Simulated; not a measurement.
Si2PH6OF: several calculations on one system

## 1. Relaxation

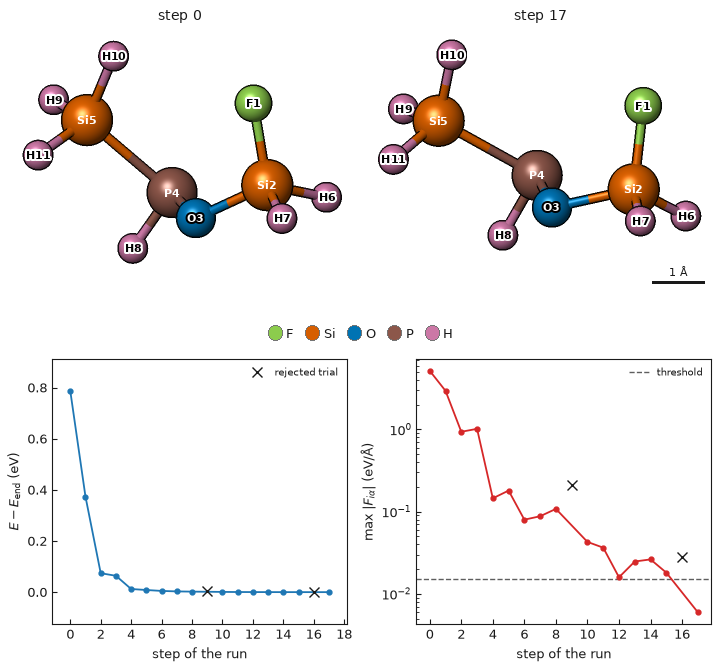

First and last geometry of a relaxation of Si₂PH₆OF, with the history of the run. Style: ball-and-stick. Shown at a tilt.

The run was meant to prepare an end point of a later path (torsion) calculation, from a guessed geometry; whether the relaxed structure still is that end point isn't judged here.

Theory: RKS PBE0/STO-3G.

Input
```yaml
crystal:
  periodic: [false, false, false]
  atoms:
    - { symbol: F, position_ang: [-1.1739, 0.8084, 1.7667] }
    - { symbol: Si, position_ang: [-0.9271, 1.7965, 0.4931] }
    - { symbol: O, position_ang: [0.1953, 1.0724, -0.479] }
    - { symbol: P, position_ang: [-0.2015, -0.2916, -1.1721] }
    - { symbol: Si, position_ang: [0.8406, -1.8376, 0.0165] }
    - { symbol: H, position_ang: [-2.1842, 2.0649, -0.2554] }
    - { symbol: H, position_ang: [-0.3697, 3.0965, 0.996] }
    - { symbol: H, position_ang: [0.6429, -0.2881, -2.2829] }
    - { symbol: H, position_ang: [0.7231, -3.1247, -0.6099] }
    - { symbol: H, position_ang: [0.2613, -1.9176, 1.4201] }
    - { symbol: H, position_ang: [2.2584, -1.4363, 0.1274] }
basis:
  gaussian: { orbitals: STO-3G }
hamiltonian:
  xc: pbe0
relax:
  f_tol: 0.015
  max_steps: 40
```

Launched with:
```bash
dft run input.yaml --threads 1 --pin off --max-ram 2048MiB --backend cpu --events-out ev --progress --plain --runs-dir out
```

What do the curves and the structures tell?

Answer. It converged. Over 15 accepted moves (17 points after the start) the energy falls by 0.787 eV. The largest force component goes from 5.2 to 0.006 eV/Å. The line search rejected the trial steps at points 9, 16 of the run, counted from 0. The atom that moves furthest after the best rigid fit is F1 (0.58 Å). Largest moves by element: F 0.58 Å, H 0.44 Å, P 0.35 Å, O 0.28 Å, Si 0.16 Å. Some distances before and after: O3–P4 1.581 → 1.750 Å, Si5–H10 1.521 → 1.443 Å, Si2–O3 1.652 → 1.705 Å, Si2–H7 1.501 → 1.448 Å. Among the angles between lasting bonds that change: Si2–O3–P4 117.8° → 110.8°, O3–P4–H8 101.2° → 94.7°, O3–P4–Si5 104.4° → 98.2°. Among other motions, groups turn about O3–P4 by about 25°. Cost: 58 s on 1 thread of Arm Neoverse V1, on a shared host, peak memory 0.15 GiB.

Limits of the set-up: STO-3G is a minimal basis, so the numbers are rough.

## 2. Relaxation

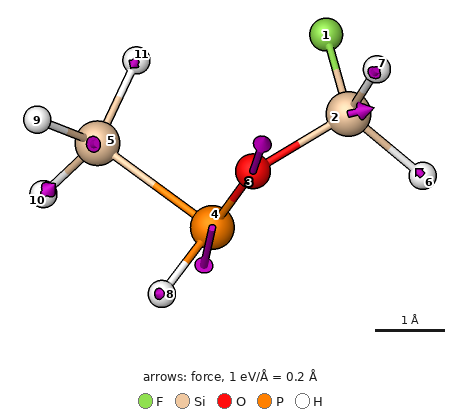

Starting geometry of Si$_{2}$PH$_{6}$OF with the computed forces as purple arrows. A ball-and-stick model, seen at a tilt.

The run was meant to prepare an end point of a later path (torsion) calculation, from a guessed geometry; whether the relaxed structure still is that end point isn't judged here.

All numbers below come from RKS PBE0/STO-3G. Settings: no spin polarisation; force threshold 0.015 eV/Å; at most 40 steps.

> Is this structure relaxed? If not, where do the atoms go?

It isn't relaxed: the largest force vector, on P4, is 6.79 eV/Å. The final displacements have little in common with the starting forces (cosine between the two patterns 0.15). The atom that moves furthest after the best rigid fit is F1 (0.59 Å). By element the largest moves are F 0.59 Å, H 0.49 Å, P 0.35 Å, O 0.29 Å, Si 0.16 Å. Some distances before and after: O3–P4 1.581 → 1.750 Å, Si5–H10 1.521 → 1.444 Å, Si2–O3 1.652 → 1.706 Å, Si2–H7 1.501 → 1.448 Å. Bond angles that change, for instance: Si2–O3–P4 117.8° → 110.7°, O3–P4–H8 101.2° → 94.7°, O3–P4–Si5 104.4° → 98.2°. Among other motions, groups turn about O3–P4 by about 25°. The energy falls by 17.7 kcal/mol in 15 accepted moves (17 points after the start). The largest force component goes from 5.2 to 0.013 eV/Å. The line search rejected the trial steps at points 9, 11 of the run, counted from 0. Cost: 57 s on 1 thread of Arm Neoverse V1, with other jobs on the host, peak memory 0.15 GiB.

Limits of the set-up: STO-3G is a minimal basis, so the numbers are rough.

## 3. Path

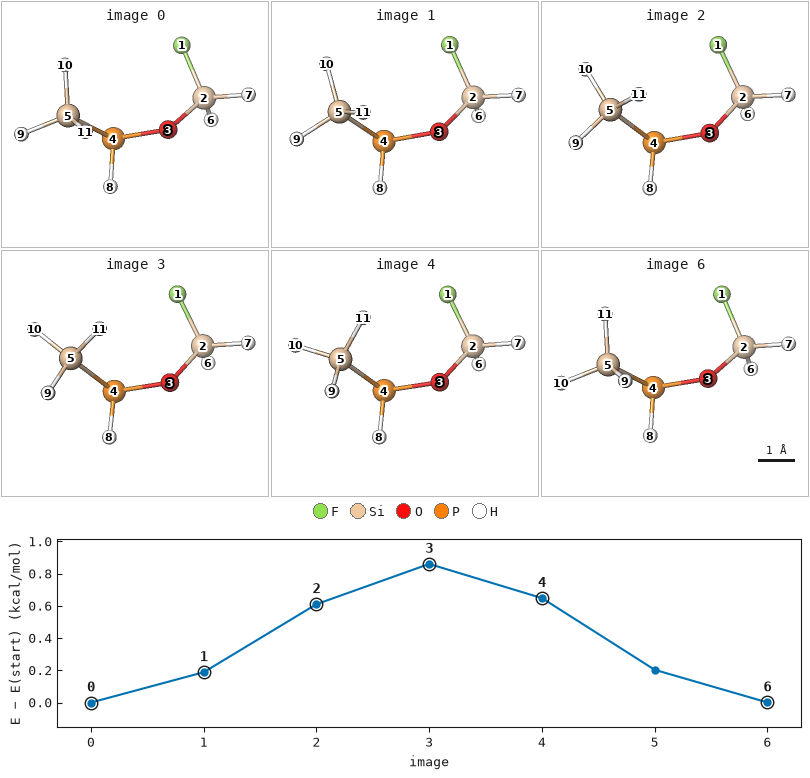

A search for the minimum-energy path of Si2PH6OF by the nudged elastic band. Images are numbered from 0 (start) to 6 (end). A ball-and-stick model, seen at a tilt.

The calculation used an electronic-structure code, RKS PBE0/STO-3G. Settings: 5 movable images; climbing image; force threshold 0.03 eV/Å; iteration limit 60; starting path through a guess of the saddle point.

> What happens along the path, and what is the barrier?

The motion is a rotation about the P4–Si5 bond by about 120°. No bond forms or breaks between the ends. Bond angles that change up to the highest image, for instance: P4–Si5–H9 108.9° → 112.4°, P4–Si5–H11 112.6° → 110.4°. The barrier is about 0.86 kcal/mol in both directions, with image 3 at the top; the ends have the same energy. The band converged in 16 iterations. The largest component of the band force went from 5.2 to 0.022 eV/Å. The climbing image converged on the top of the path. Its vibrational analysis gives one imaginary mode (92i cm⁻¹), as a transition state must have.

Limits of the set-up: STO-3G is a minimal basis, so the numbers are rough.
